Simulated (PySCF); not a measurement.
# Run report: C2H8InN, geometry relaxation

The run: geometry relaxation of C2H8InN, SMILES [CH3][In]([CH3])[NH2]. Method and program: PBE0-D3(BJ)/def2-SVP geometry optimisation, gas phase (PySCF 2.14.0).

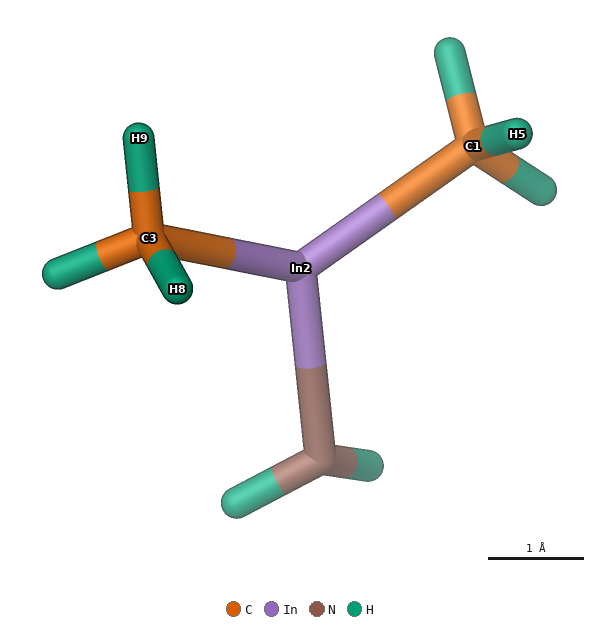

Figure 1. The structure as given in the input (stick view, seen at a tilt; atoms are numbered from 1 in the order of the input). Sticks mark near contacts.

### The input
```
{"job": {"xc": "PBE0", "basis": "def2-SVP", "d3": "d3bj", "grid": 1, "kind": "geom"}, "charge": 0, "multiplicity": 1}
C     -1.209433     0.717775    -1.672724
In     0.179221    -0.155395    -0.117546
C     -0.467753    -1.050159     1.855036
N      2.182085     0.625385    -0.143225
H     -1.886548     1.409128    -1.167931
H     -0.655143     1.266643    -2.432603
H     -1.806533    -0.049489    -2.165240
H     -0.500497    -0.241303     2.587320
H     -1.460201    -1.494124     1.785366
H      0.227580    -1.809209     2.211236
H      2.847882     0.032267     0.342092
H      2.549339     0.748483    -1.081781
```

The first line tells a small driver script what to run in PySCF; the rest is the geometry in Å.

Run on 1 CPU thread, shared host.

Launched with:
```bash
OMP_NUM_THREADS=1 python <driver script> task.json out
```

### Log
```
step   0  E = -325.62937494  max force = 0.025104
step   1  E = -325.63645345  max force = 0.007959
step   2  E = -325.63736770  max force = 0.007247
step   3  E = -325.63822467  max force = 0.004529
step   4  E = -325.63881364  max force = 0.001835
step   5  E = -325.63893508  max force = 0.001336
step   6  E = -325.63902834  max force = 0.000795
step   7  E = -325.63907064  max force = 0.000640
step   8  E = -325.63913113  max force = 0.001057
step   9  E = -325.63916708  max force = 0.000775
step  10  E = -325.63918131  max force = 0.000377
optimisation converged
```

### Trajectory as extended XYZ (Å, eV, eV/Å), 11 frames, from step=0 to step=10
```
12
Properties=species:S:1:pos:R:3:forces:R:3 step=0 energy=-8860.82662
C    -1.2094    0.7178   -1.6727    0.6721  -0.5039   0.6306
In    0.1792   -0.1554   -0.1176    0.1705   0.8032   0.3676
C    -0.4677   -1.0502    1.8550    0.2940   0.2641  -0.9690
N     2.1821    0.6254   -0.1432   -1.2909  -0.6190  -0.0459
H    -1.8865    1.4091   -1.1679   -0.1675   0.1687   0.2353
H    -0.6551    1.2666   -2.4326    0.2840   0.1587  -0.1905
H    -1.8065   -0.0495   -2.1652   -0.1672  -0.3060  -0.0829
H    -0.5005   -0.2413    2.5873    0.0309   0.3052   0.1456
H    -1.4602   -1.4941    1.7854   -0.3216  -0.1007  -0.1192
H     0.2276   -1.8092    2.2112    0.3010  -0.2126   0.0452
H     2.8479    0.0323    0.3421    0.1423  -0.0798   0.1914
H     2.5493    0.7485   -1.0818    0.0523   0.1220  -0.2082
12
Properties=species:S:1:pos:R:3:forces:R:3 step=1 energy=-8861.01924
C    -1.1496    0.7090   -1.6368   -0.0125  -0.1455  -0.0204
In    0.1206   -0.1284   -0.0905   -0.3756   0.2891   0.2246
C    -0.4286   -1.0210    1.8094   -0.0649  -0.1203  -0.1105
N     2.0344    0.5712   -0.1407    0.4093  -0.3339  -0.2477
H    -1.8391    1.4241   -1.1608   -0.0001  -0.0137  -0.0168
H    -0.5535    1.2430   -2.3907    0.0245  -0.0072   0.0271
H    -1.7513   -0.0614   -2.1418   -0.0072   0.0168   0.0157
H    -0.4446   -0.2138    2.5591    0.0061  -0.0049  -0.0190
H    -1.4270   -1.4796    1.7693    0.0111   0.0091   0.0228
H     0.2971   -1.7802    2.1357    0.0193   0.0240  -0.0179
H     2.7223    0.0088    0.3597   -0.0007   0.1388   0.0815
H     2.4192    0.7282   -1.0720   -0.0094   0.1478   0.0606
12
Properties=species:S:1:pos:R:3:forces:R:3 step=2 energy=-8861.04412
C    -1.1603    0.7070   -1.6313   -0.0158  -0.0533  -0.0366
In    0.0995   -0.0998   -0.0716    0.3304   0.3410   0.1043
C    -0.4422   -1.0207    1.8076   -0.0306  -0.0823  -0.0305
N     2.0650    0.5564   -0.1540   -0.2441  -0.3726  -0.1335
H    -1.8546    1.4280   -1.1729   -0.0094   0.0055  -0.0214
H    -0.5558    1.2295   -2.3861    0.0029  -0.0004   0.0064
H    -1.7579   -0.0710   -2.1286    0.0052  -0.0089   0.0140
H    -0.4550   -0.2241    2.5679   -0.0032  -0.0106   0.0170
H    -1.4390   -1.4820    1.7693    0.0028   0.0066   0.0014
H     0.2910   -1.7795    2.1167    0.0147   0.0148  -0.0101
H     2.7577    0.0156    0.3616   -0.0279   0.0874   0.0297
H     2.4515    0.7407   -1.0786   -0.0250   0.0728   0.0592
12
Properties=species:S:1:pos:R:3:forces:R:3 step=3 energy=-8861.06743
C    -1.1600    0.7131   -1.6309   -0.0260   0.0189  -0.0010
In    0.0872   -0.0512   -0.0444    0.2329   0.1401   0.0226
C    -0.4425   -1.0184    1.8112   -0.0131  -0.0063   0.0159
N     2.0590    0.5267   -0.1674   -0.1844  -0.2311  -0.0759
H    -1.8668    1.4402   -1.2030   -0.0149   0.0152  -0.0281
H    -0.5458    1.2208   -2.3875   -0.0080   0.0026  -0.0146
H    -1.7451   -0.0814   -2.1160    0.0123  -0.0268   0.0068
H    -0.4572   -0.2424    2.5922   -0.0131  -0.0193   0.0379
H    -1.4347   -1.4883    1.7694   -0.0032  -0.0028  -0.0101
H     0.3037   -1.7743    2.0942    0.0104  -0.0031  -0.0069
H     2.7560    0.0117    0.3648    0.0002   0.0653   0.0063
H     2.4459    0.7433   -1.0827    0.0070   0.0473   0.0472
12
Properties=species:S:1:pos:R:3:forces:R:3 step=4 energy=-8861.08346
C    -1.1664    0.7224   -1.6232    0.0251   0.0655   0.0568
In    0.0950    0.0140   -0.0126   -0.0890  -0.0666  -0.0209
C    -0.4493   -1.0113    1.8150    0.0486   0.0943   0.0232
N     2.0683    0.4820   -0.1920   -0.0199  -0.0784  -0.0333
H    -1.8911    1.4557   -1.2375    0.0015  -0.0017  -0.0060
H    -0.5554    1.2072   -2.3975   -0.0126  -0.0039  -0.0236
H    -1.7325   -0.1041   -2.0767    0.0190  -0.0312   0.0062
H    -0.4741   -0.2745    2.6334   -0.0103  -0.0221   0.0115
H    -1.4376   -1.4860    1.7490   -0.0051  -0.0079  -0.0357
H     0.3035   -1.7720    2.0666   -0.0023  -0.0168  -0.0029
H     2.7770    0.0133    0.3618    0.0273   0.0200   0.0360
H     2.4627    0.7532   -1.0863    0.0177   0.0488  -0.0113
12
Properties=species:S:1:pos:R:3:forces:R:3 step=5 energy=-8861.08677
C    -1.1666    0.7261   -1.6168    0.0078   0.0599   0.0074
In    0.0921    0.0282   -0.0050   -0.0687  -0.0591  -0.0202
C    -0.4492   -1.0055    1.8140    0.0321   0.0499   0.0486
N     2.0672    0.4618   -0.2022    0.0406  -0.0545  -0.0360
H    -1.8951    1.4623   -1.2446   -0.0005  -0.0079  -0.0003
H    -0.5584    1.1994   -2.4007   -0.0117  -0.0063  -0.0104
H    -1.7265   -0.1128   -2.0561    0.0051  -0.0095  -0.0001
H    -0.4775   -0.2845    2.6460   -0.0082  -0.0137  -0.0017
H    -1.4368   -1.4804    1.7349   -0.0013  -0.0081  -0.0165
H     0.3028   -1.7713    2.0535   -0.0095  -0.0102   0.0013
H     2.7817    0.0155    0.3624    0.0091   0.0221   0.0251
H     2.4663    0.7610   -1.0854    0.0052   0.0375   0.0029
12
Properties=species:S:1:pos:R:3:forces:R:3 step=6 energy=-8861.08930
C    -1.1685    0.7345   -1.6175    0.0054   0.0006  -0.0012
In    0.0853    0.0340   -0.0013   -0.0148  -0.0153  -0.0059
C    -0.4461   -1.0034    1.8205    0.0026   0.0027   0.0008
N     2.0651    0.4345   -0.2161    0.0393  -0.0409  -0.0320
H    -1.8982    1.4747   -1.2570   -0.0014  -0.0065   0.0137
H    -0.5626    1.1942   -2.4114    0.0063  -0.0035   0.0111
H    -1.7259   -0.1132   -2.0439   -0.0096   0.0118  -0.0053
H    -0.4769   -0.2969    2.6641   -0.0021   0.0123  -0.0141
H    -1.4329   -1.4788    1.7308    0.0010  -0.0043   0.0068
H     0.3039   -1.7751    2.0485   -0.0032   0.0023  -0.0016
H     2.7864    0.0210    0.3646   -0.0118   0.0186   0.0160
H     2.4704    0.7743   -1.0815   -0.0116   0.0222   0.0118
12
Properties=species:S:1:pos:R:3:forces:R:3 step=7 energy=-8861.09045
C    -1.1699    0.7359   -1.6140   -0.0067  -0.0228  -0.0205
In    0.0854    0.0295   -0.0041    0.0162   0.0127   0.0051
C    -0.4455   -1.0021    1.8190   -0.0133  -0.0329  -0.0074
N     2.0665    0.4172   -0.2258    0.0276  -0.0326  -0.0260
H    -1.8966    1.4777   -1.2511    0.0013   0.0000   0.0139
H    -0.5658    1.1912   -2.4114    0.0058   0.0048   0.0103
H    -1.7313   -0.1114   -2.0366   -0.0110   0.0187  -0.0082
H    -0.4773   -0.2963    2.6627    0.0022   0.0182  -0.0102
H    -1.4327   -1.4768    1.7266    0.0035  -0.0005   0.0150
H     0.3022   -1.7761    2.0461    0.0003   0.0064   0.0069
H     2.7905    0.0265    0.3669   -0.0131   0.0131   0.0131
H     2.4745    0.7846   -1.0783   -0.0130   0.0150   0.0081
12
Properties=species:S:1:pos:R:3:forces:R:3 step=8 energy=-8861.09210
C    -1.1728    0.7389   -1.6121   -0.0144  -0.0499  -0.0211
In    0.0847    0.0165   -0.0114    0.0197   0.0364   0.0202
C    -0.4427   -1.0047    1.8185   -0.0261  -0.0544  -0.0290
N     2.0667    0.3834   -0.2451    0.0241  -0.0180  -0.0165
H    -1.8903    1.4846   -1.2392    0.0059   0.0096   0.0101
H    -0.5694    1.1913   -2.4114    0.0056   0.0135   0.0090
H    -1.7462   -0.1002   -2.0352   -0.0061   0.0187  -0.0075
H    -0.4744   -0.2922    2.6563    0.0067   0.0197  -0.0039
H    -1.4301   -1.4800    1.7300    0.0047   0.0034   0.0173
H     0.3039   -1.7785    2.0500    0.0067   0.0118   0.0115
H     2.7934    0.0379    0.3711   -0.0112   0.0008   0.0154
H     2.4773    0.8030   -1.0714   -0.0156   0.0083  -0.0055
12
Properties=species:S:1:pos:R:3:forces:R:3 step=9 energy=-8861.09308
C    -1.1753    0.7411   -1.6113   -0.0140  -0.0389  -0.0108
In    0.0829    0.0050   -0.0173    0.0060   0.0322   0.0185
C    -0.4398   -1.0098    1.8175   -0.0219  -0.0399  -0.0239
N     2.0658    0.3533   -0.2626    0.0299  -0.0070  -0.0089
H    -1.8824    1.4912   -1.2274    0.0060   0.0105   0.0025
H    -0.5698    1.1952   -2.4082    0.0030   0.0126   0.0042
H    -1.7605   -0.0867   -2.0398    0.0002   0.0099  -0.0039
H    -0.4710   -0.2867    2.6465    0.0048   0.0100   0.0011
H    -1.4265   -1.4879    1.7378    0.0040   0.0024   0.0099
H     0.3098   -1.7783    2.0561    0.0080   0.0102   0.0087
H     2.7918    0.0474    0.3745   -0.0089  -0.0079   0.0182
H     2.4750    0.8161   -1.0658   -0.0172   0.0059  -0.0156
12
Properties=species:S:1:pos:R:3:forces:R:3 step=10 energy=-8861.09347
C    -1.1763    0.7433   -1.6117   -0.0067  -0.0105   0.0018
In    0.0801    0.0013   -0.0184   -0.0006   0.0130   0.0076
C    -0.4381   -1.0143    1.8175   -0.0083  -0.0096  -0.0092
N     2.0642    0.3369   -0.2720    0.0194  -0.0035  -0.0033
H    -1.8779    1.4966   -1.2230    0.0024   0.0047  -0.0022
H    -0.5676    1.2002   -2.4047    0.0011   0.0051   0.0008
H    -1.7671   -0.0772   -2.0458    0.0029   0.0012  -0.0005
H    -0.4702   -0.2850    2.6414   -0.0003   0.0001   0.0022
H    -1.4227   -1.4971    1.7446    0.0022  -0.0011   0.0009
H     0.3170   -1.7759    2.0604    0.0054   0.0048   0.0022
H     2.7882    0.0506    0.3766   -0.0063  -0.0046   0.0073
H     2.4702    0.8203   -1.0648   -0.0111   0.0005  -0.0075
```

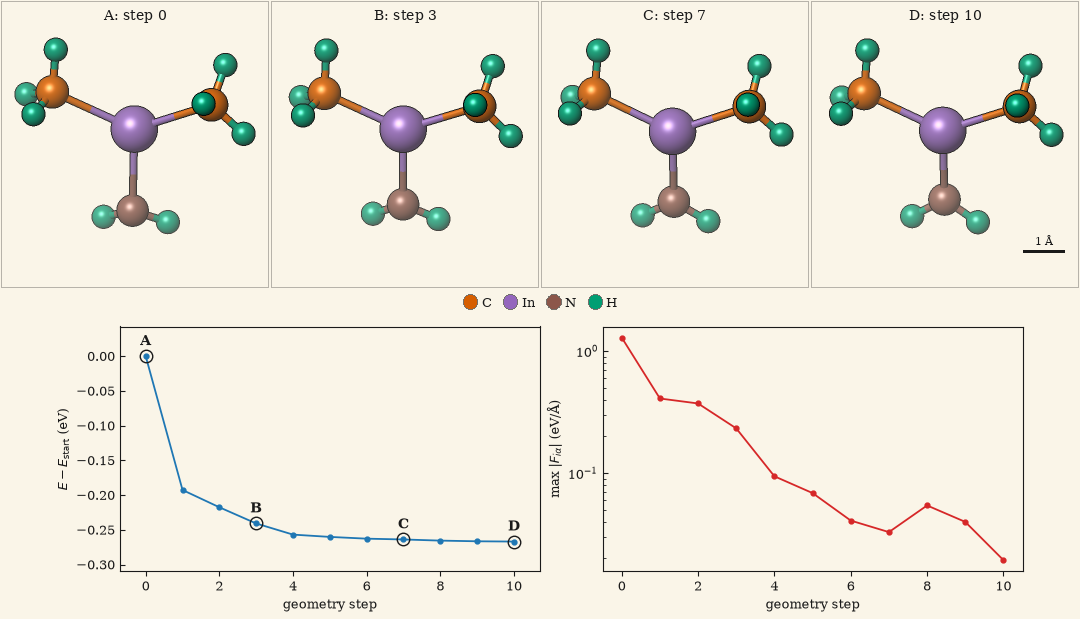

Figure 2. Frames of the relaxation (ball-and-stick view, seen at a tilt) above the curves, on which the letters mark them (steps are counted from 0).

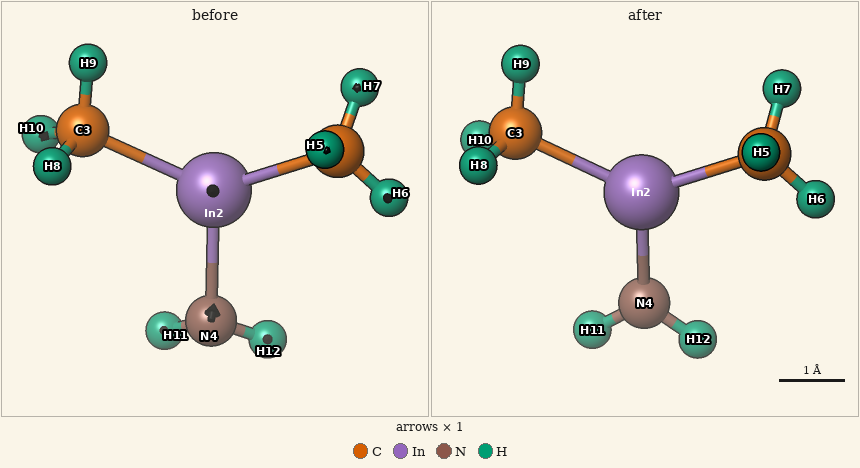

Figure 3. Before (left) and after (right) the relaxation, at one scale (ball-and-stick view, seen at a tilt). The black arrows give the displacements, at true length. After 10 geometry steps the energy has fallen by 0.267 eV. The largest force component goes from 1.3 to 0.019 eV/Å. N4 moves most after the best rigid fit: 0.32 Å. Largest moves by element: N 0.32 Å, In 0.21 Å, H 0.17 Å, C 0.06 Å. Among the contacts that change: In2–N4 2.150 → 2.028 Å, C1–In2 2.260 → 2.161 Å, C1–H5 1.091 → 1.100 Å. Among the angles that change: In2–N4–H11 113.1° → 124.9°, C1–In2–C3 125.3° → 130.4°, H11–N4–H12 106.0° → 110.4°. (Atoms are counted from 1 in the order of the input.)

### Summary

```csv
quantity,value
outcome,converged
total energy,−325.639181 hartree
dipole moment,0.04 D
point group,C1
wall time,38 s
peak memory,0.47 GiB
```

Hardware used: one thread of Intel Xeon 6975P-C. The machine was shared with other jobs.
